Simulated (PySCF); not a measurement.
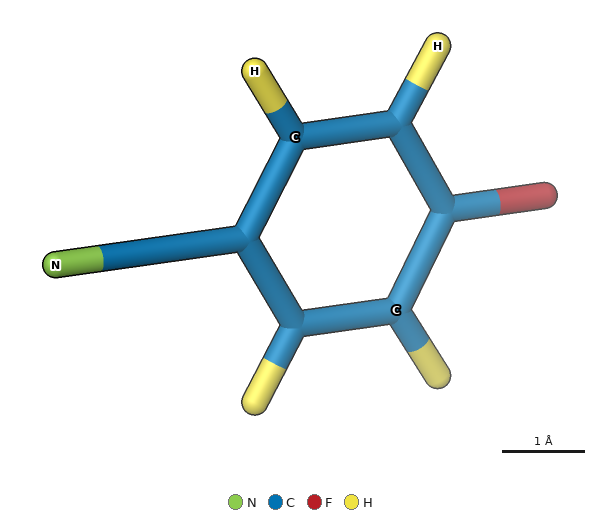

Fig. 1: The structure (stick view, seen at a tilt). Bond lengths as drawn: C–C 1.38 to 1.41 Å, C–F 1.34 Å, C–H 1.08 Å and C–N 1.15 Å.

Run report: C7H4FN, NMR shielding calculation

The run: NMR shielding calculation of C7H4FN (4-fluorobenzonitrile), SMILES N#Cc1ccc(F)cc1. Method and program: GIAO KT3/pcSseg-0 NMR shielding, non-relativistic, gas phase (PySCF 2.14.0).

The run did not end well. The geometry comes from this level: GFN2-xTB.

Input:
```
{"job": {"kind": "nmr", "xc": "KT3", "basis": "pcSseg-0", "pop": true, "scf": {"max_cycle": 5}}, "charge": 0, "multiplicity": 1}
N      3.527423    -0.737920    -0.467026
C      2.415150    -0.505316    -0.318840
C      1.041654    -0.217909    -0.137487
C      0.125115    -1.263087    -0.011867
C     -1.215848    -0.984670     0.162997
C     -1.621829     0.339146     0.209900
F     -2.927238     0.612392     0.378514
C     -0.728586     1.391232     0.088893
C      0.611702     1.109004    -0.084895
H      0.469629    -2.285266    -0.052515
H     -1.944649    -1.773306     0.263313
H     -1.087215     2.407465     0.132379
H      1.330304     1.908720    -0.181094
```

The first line tells a small driver script what to run in PySCF; the rest is the geometry in Å.

Run on 1 CPU thread, shared host.

Launched with:
```bash
OMP_NUM_THREADS=1 python <driver script> task.json out
```

The program's output:
```
final grid: 122544 points
cycle   1  E = -429.1005339476  dE =  1.424e+00  |g| = 6.323e-01  |ddm| = 4.483e+00
cycle   2  E = -428.7681624129  dE =  3.324e-01  |g| = 1.387e+00  |ddm| = 2.410e+00
cycle   3  E = -429.1592148669  dE = -3.911e-01  |g| = 3.353e-01  |ddm| = 1.691e+00
cycle   4  E = -429.1838529404  dE = -2.464e-02  |g| = 8.380e-02  |ddm| = 3.567e-01
cycle   5  E = -429.1852499877  dE = -1.397e-03  |g| = 3.039e-02  |ddm| = 1.213e-01
SCF not converged, last energy = -429.1852499877
```

What the run reported:

- outcome: not converged
- total energy: −429.185250 hartree
- HOMO: −6.92 eV
- LUMO: −2.45 eV
- dipole moment: 2.74 D
- wall time: 3.4 s
- peak memory: 0.44 GiB

What went wrong:

Some settings of this run were drawn to be unusual or wrong. The run did not converge. At least one of its steps failed, so the values that rest on that step are not results.

Hardware used: one thread of Arm Neoverse V2. The machine was shared with other jobs.
